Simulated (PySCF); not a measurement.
## Excited-state calculation of C$_{5}$H$_{8}$FN

C$_{5}$H$_{8}$FN, computed with TDDFT PBE0/def2-SVPD, vertical, gas phase, core orbitals frozen in the response (PySCF 2.14.0).

The geometry comes from this level: GFN2-xTB.

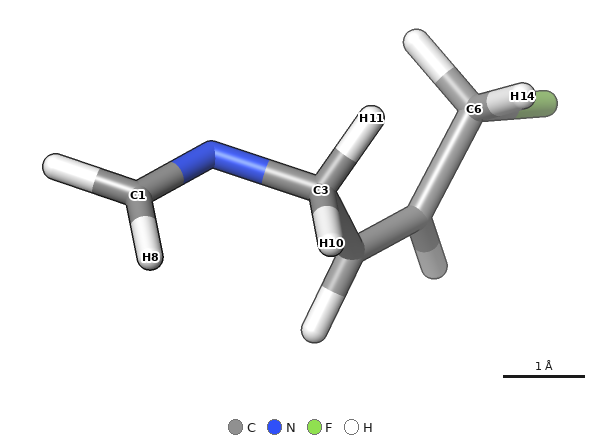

The input geometry (stick view, seen at a tilt; atoms are numbered from 1 in the order of the input). Bond lengths as drawn: C–C 1.32 to 1.50 Å, C–F 1.37 Å, C–H 1.08 to 1.10 Å and C–N 1.25 to 1.44 Å.

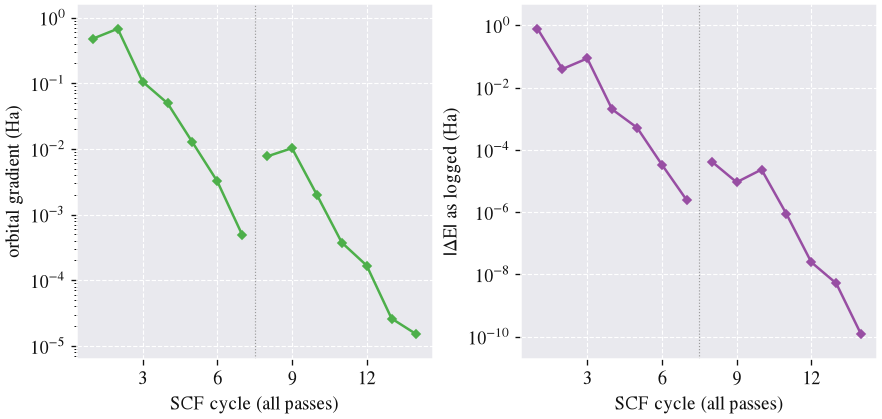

Convergence of the self-consistent field: orbital gradient and size of the energy change against the SCF cycle. The dotted line marks the change from a coarse to the final integration grid. The first 7 cycles use a coarse grid, the final grid takes over at cycle 8, and the field converges after 14 cycles in all.

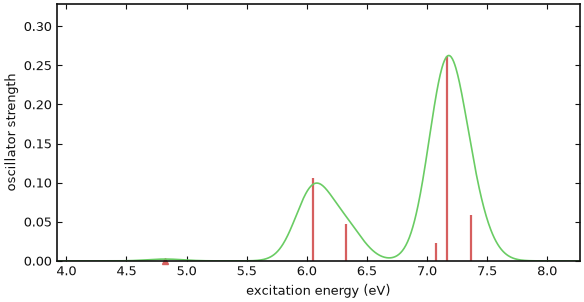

Computed excitations as sticks (degenerate states added up, dark ones marked on the axis), with a Gaussian envelope of 0.35 eV full width at half maximum, scaled to the tallest. Of the 6 states the lowest lies at 4.82 eV (f = 0.003); the strongest line is at 7.17 eV, or 173 nm (f = 0.263).

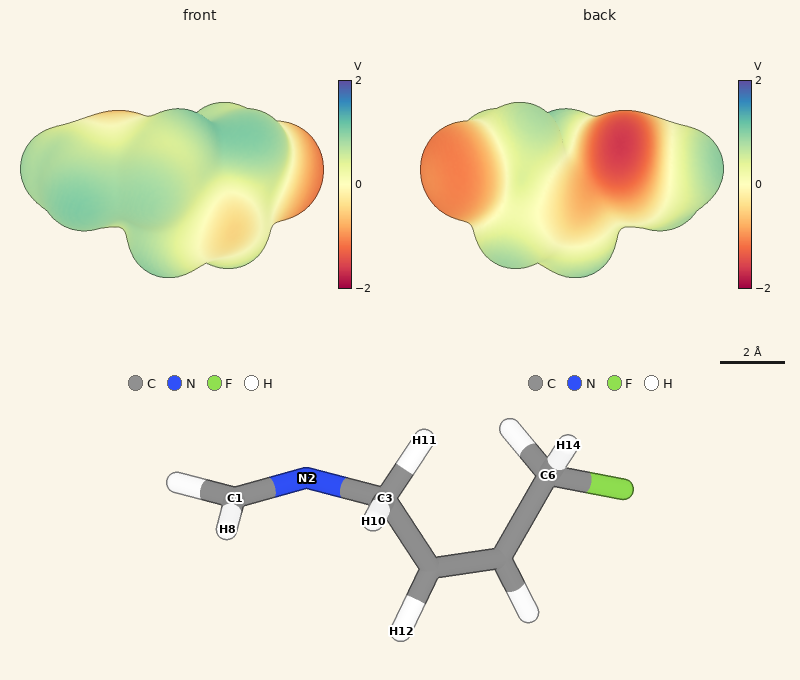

The molecular electrostatic potential painted on the density surface at 0.002 e/bohr³, seen at a tilt and from behind; red is negative and blue positive. The bare structure is drawn below in the same view. Its dipole moment is 2.86 D.

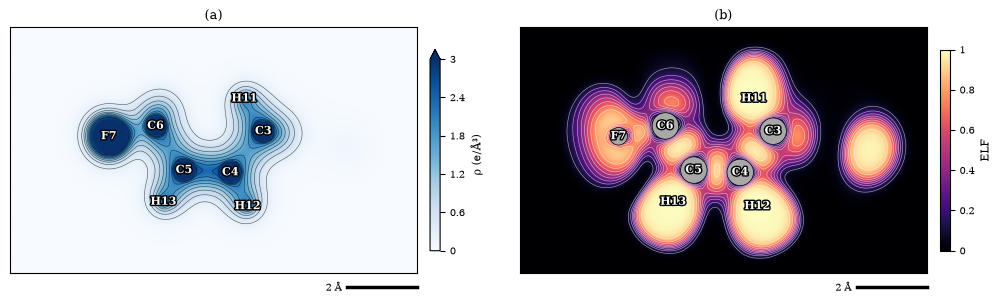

(a) total electron density; (b) ELF on the plane of atoms C4, C5 and C6. Grey discs, where drawn, cover atomic cores. Atoms in the plane: C, F and H. C–C (1.32 Å): ρ is about 2.3 e/Å³ halfway; the ELF peaks at about 0.90 between the atoms (a double or triple bond). C–F (1.37 Å): ρ at the midpoint is about 2.1 e/Å³, with its minimum of 1.6 e/Å³ about 0.5 Å from C; the ELF peaks at about 0.85 between the atoms, which marks a polar covalent bond.

These pictures come from the run below.

Input file
```
{"job": {"kind": "uv", "xc": "PBE0", "basis": "def2-SVPD", "nstates": 6, "ntriplets": 2}, "charge": 0, "multiplicity": 1}
C     -2.844146     0.330834    -0.206268
N     -1.656798     0.624457     0.050534
C     -0.730289    -0.398713     0.456416
C      0.260231    -0.607428    -0.654400
C      1.518703    -0.201045    -0.655772
C      2.202831     0.523559     0.460397
F      3.542011     0.661046     0.187439
H     -3.267997    -0.677696    -0.120944
H     -3.510957     1.116845    -0.528412
H     -1.237838    -1.354246     0.675894
H     -0.227219    -0.037455     1.355786
H     -0.140807    -1.105148    -1.526191
H      2.149524    -0.384488    -1.513839
H      2.135792    -0.019236     1.410936
H      1.802546     1.536704     0.586511
```

The first line tells a small driver script what to run in PySCF; the rest is the geometry in Å.

Launched with:
```bash
OMP_NUM_THREADS=1 python <driver script> task.json out
```

Log
```
coarse grid: 12544 points
cycle   1  E = -349.1446135199  dE =  7.725e-01  |g| = 4.772e-01  |ddm| = 6.057e+00
cycle   2  E = -349.1053444231  dE =  3.927e-02  |g| = 6.767e-01  |ddm| = 1.802e+00
cycle   3  E = -349.1913262830  dE = -8.598e-02  |g| = 1.057e-01  |ddm| = 1.037e+00
cycle   4  E = -349.1933144308  dE = -1.988e-03  |g| = 4.966e-02  |ddm| = 2.320e-01
cycle   5  E = -349.1938286164  dE = -5.142e-04  |g| = 1.265e-02  |ddm| = 9.021e-02
cycle   6  E = -349.1938618469  dE = -3.323e-05  |g| = 3.210e-03  |ddm| = 2.733e-02
cycle   7  E = -349.1938642306  dE = -2.384e-06  |g| = 4.911e-04  |ddm| = 6.515e-03
final grid: 121616 points
cycle   8  E = -349.2419538745  dE = -4.193e-05  |g| = 7.691e-03  |ddm| = 1.613e-01
cycle   9  E = -349.2419447904  dE =  9.084e-06  |g| = 1.027e-02  |ddm| = 3.245e-02
cycle  10  E = -349.2419679340  dE = -2.314e-05  |g| = 2.001e-03  |ddm| = 1.713e-02
cycle  11  E = -349.2419688053  dE = -8.714e-07  |g| = 3.752e-04  |ddm| = 3.340e-03
cycle  12  E = -349.2419688298  dE = -2.449e-08  |g| = 1.676e-04  |ddm| = 9.220e-04
cycle  13  E = -349.2419688350  dE = -5.150e-09  |g| = 2.616e-05  |ddm| = 2.526e-04
cycle  14  E = -349.2419688351  dE = -1.185e-10  |g| = 1.503e-05  |ddm| = 8.048e-05
converged SCF energy = -349.2419688351

Static polarisability (au): isotropic 71.640, principal 55.823 58.762 100.334

Singlet excitations
state   eV       nm        f      main configurations
  1   4.8222    257.1   0.00272   H->L 0.76, H-1->L 0.17
  2   6.0546    204.8   0.10565   H-1->L 0.77, H->L 0.16
  3   6.3255    196.0   0.04670   H->L+1 0.77, H-1->L+1 0.15
  4   7.0770    175.2   0.02276   H->L+2 0.89
  5   7.1697    172.9   0.26261   H-2->L 0.40, H-1->L+1 0.34
  6   7.3689    168.3   0.05921   H-1->L+1 0.33, H-2->L 0.25, H->L+3 0.11

Triplet excitations (Tamm-Dancoff, eV): 3.9995 4.2377
```

Key numbers

```csv
quantity,value
outcome,converged
total energy,−349.241969 hartree
HOMO,−7.36 eV
LUMO,−0.71 eV
dipole moment,2.86 D
mean polarisability,71.64 a.u.
lowest singlet excitation,4.82 eV
hardware,"1 CPU thread, shared host"
wall time,32 s
peak memory,0.85 GiB
```

Hardware: one thread of Arm Neoverse V1. The machine was shared with other jobs.
